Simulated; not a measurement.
# STM images of Ir(110)-(1x2) missing row

Constant-current images of Ir(110)-(1x2) missing row, simulated with PBE-D3(BJ), 8 × 22 k-points in the plane, at a sample bias of −1.2 V and +1.2 V. Heights count from the topmost atom.

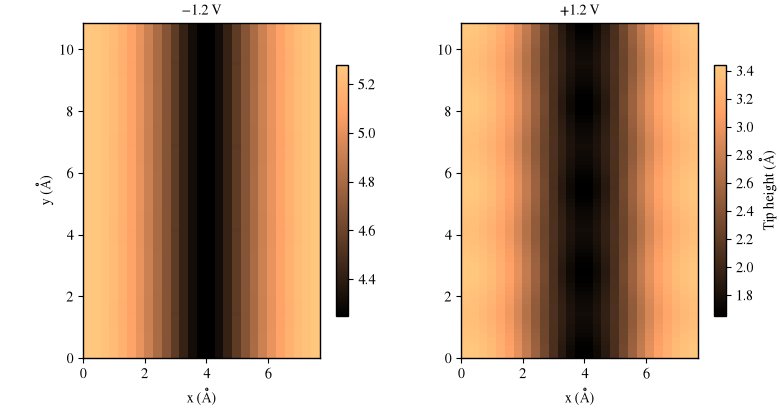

At −1.2 V, where electrons tunnel out of filled states of the sample, the tip stands highest along rows of Ir atoms, and its height varies by 1.03 Å. At +1.2 V, where electrons tunnel into empty states of the sample, the tip stands highest along rows of Ir atoms, and its height varies by 1.79 Å. Both polarities show the maximum at the same kind of site. The images rest on the density of states at the tip's centre (Tersoff–Hamann), without a real tip's shape or forces.

Measured cost: 58 s on 4 threads of Intel Xeon 6975P-C (Granite Rapids), shared host (SCF and DOS, PBE-D3(BJ), Ir, 9 atoms, k-mesh 8×22×1, cutoff 420 eV).
